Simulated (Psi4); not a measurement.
HfF4 (SMILES [F][Hf]([F])([F])[F]): methods side by side

HfF4 has 5 atoms, charge 0, and is taken as a singlet. As SMILES, `[F][Hf]([F])([F])[F]`. Geometry: optimised at PBE0/def2-TZVP.

Each level gives the HOMO–LUMO gap (eV). The values are calculated.

| level | kind | program | value (eV) | CPU time |
| --- | --- | --- | --- | --- |
| PBE-D4/def2-TZVPP (density fitting, core potential) | GGA | Psi4 | 8.49 | 21 s |
| r2SCAN-D4/def2-TZVPP (density fitting, core potential) | meta-GGA | Psi4 | 9.41 | 43 s |
| B3LYP-D4/def2-TZVPP (density fitting, core potential) | global hybrid | Psi4 | 10.59 | 21 s |
| PBE0-D4/def2-TZVPP (density fitting, core potential) | global hybrid | Psi4 | 11.27 | 24 s |
| wB97M-V/def2-TZVPP (density fitting, core potential) | range-separated hybrid | Psi4 | 15.00 | 42 s |

The values span 8.49 to 15.00 eV. Orbital gaps aren't excitation energies; they tend to grow with the share of exact exchange. Times are those of the runs behind each value, whatever else they computed, on shared processors: orders of magnitude only.

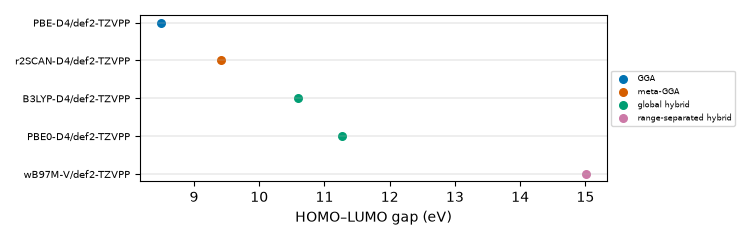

The values of the table, level by level.

Hardware used for the timed runs behind this: 2 threads of Intel Xeon 6975P-C (Granite Rapids). The hosts were shared with other jobs.
